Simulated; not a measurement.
BH5S2Si (SMILES [SiH3]B(S)S)

Input

```
crystal:
  periodic: [false, false, false]
  atoms:
    - { symbol: Si, position_ang: [0.3804, 0.9609, -0.797] }
    - { symbol: B, position_ang: [-0.164, -0.465, 0.3573] }
    - { symbol: S, position_ang: [-0.7339, -2.1057, -0.3897] }
    - { symbol: S, position_ang: [-0.0233, -0.2289, 2.2211] }
    - { symbol: H, position_ang: [0.2021, 0.5764, -2.2287] }
    - { symbol: H, position_ang: [-0.5565, 2.165, -0.554] }
    - { symbol: H, position_ang: [1.751, 1.3971, -0.5367] }
    - { symbol: H, position_ang: [0.6589, -2.5738, -0.3962] }
    - { symbol: H, position_ang: [-1.4261, 0.2276, 2.3068] }
basis:
  gaussian: { orbitals: def2-SVP }
hamiltonian:
  xc: pbe
relax:
  f_tol: 0.015
  max_steps: 40
output:
  orbitals: {}
```

Run with:

```sh
dft run input.yaml --threads 2 --pin off --max-ram 3072MiB --backend cpu --events-out ev --progress --plain --runs-dir out
```

The fields are those of the relaxed geometry.

Computed with an electronic-structure code, RKS PBE/def2-SVP.

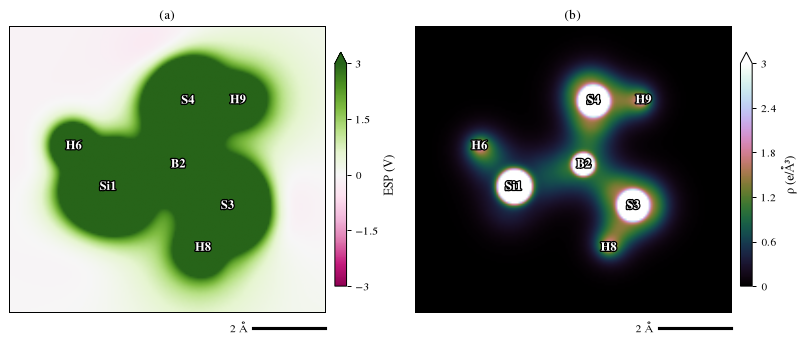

Figure 1. (a) molecular electrostatic potential; (b) electron density on the plane of atoms B2, S4 and H9.

Interpret the plot.

Atoms in the plane: Si, B, S and H.
B–S (1.80 Å): ρ at the midpoint is about 1.2 e/Å³.
Si–B (2.03 Å): ρ at the midpoint is about 0.76 e/Å³.
S–H (1.36 Å): ρ at the midpoint is about 1.4 e/Å³.
Si–H (1.51 Å): the density is about 0.73 e/Å³ at the midpoint.
In this plane, outside the dense part of the molecule, the potential is most negative (−0.3 V) near S4.

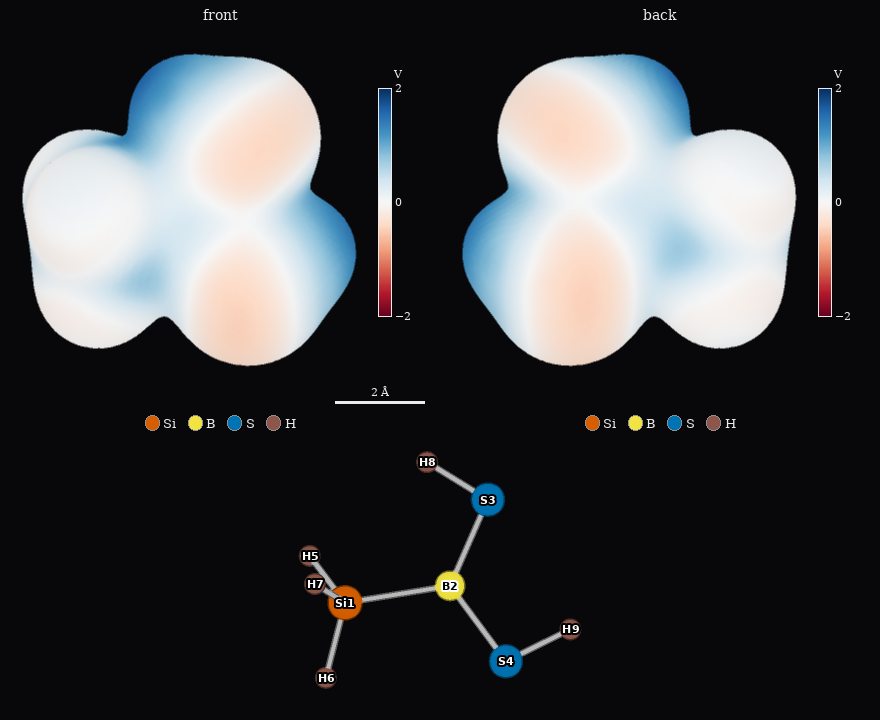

Figure 2. The electrostatic potential painted on the density surface at 0.002 e/bohr³, seen from the front and from behind; red is negative and blue positive. The bare structure is drawn below in the same view.

Which sites attract a positive test charge, and which a negative one?

A positive charge is drawn to the negative regions and a negative charge to the positive ones. The most negative region (about −0.5 V) lies over S3 and S4, the most positive (about +1.5 V) over H8.

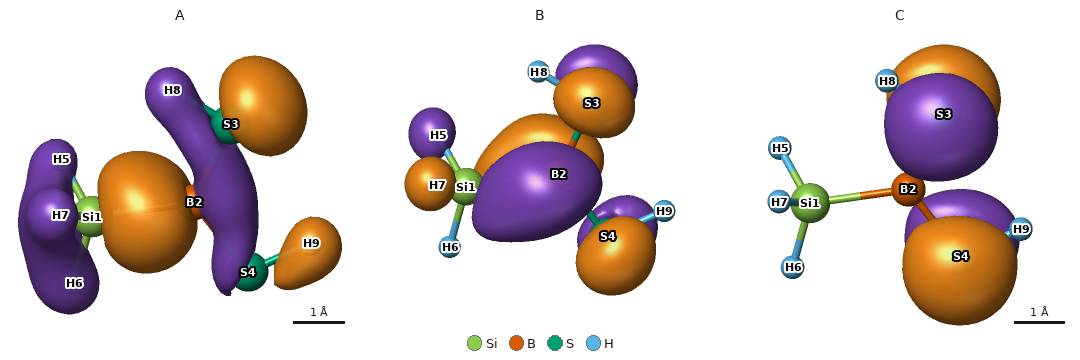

Figure 3. Three frontier orbitals at ±0.1 Å⁻³ᐟ² (orange and purple are the two phases), in no order.

Which picture is the HOMO−1, the HOMO and the LUMO?

A is the HOMO−1 (−7.07 eV). It lies mainly on Si1 (about 30 %), B2 (about 25 %), S3 (about 25 %) and S4 (about 5 %). C is the HOMO (−6.38 eV). By Hirshfeld shares it lies mainly on S3 (about 45 %) and S4 (about 45 %); largely a combination of lone pairs on S3 and S4. B is the LUMO (−2.13 eV). By Hirshfeld shares it lies mainly on B2 (about 40 %), S4 (about 20 %), S3 (about 15 %) and Si1 (about 15 %).

What is the HOMO–LUMO gap?

4.25 eV between the orbital energies.

Timing: the PBE/def2-SVP relaxation behind this (9 atoms in its input) took 42 s of wall time on 2 threads of Arm Neoverse V1, with a peak memory of 0.13 GiB. The host was shared, and the program was a development build.
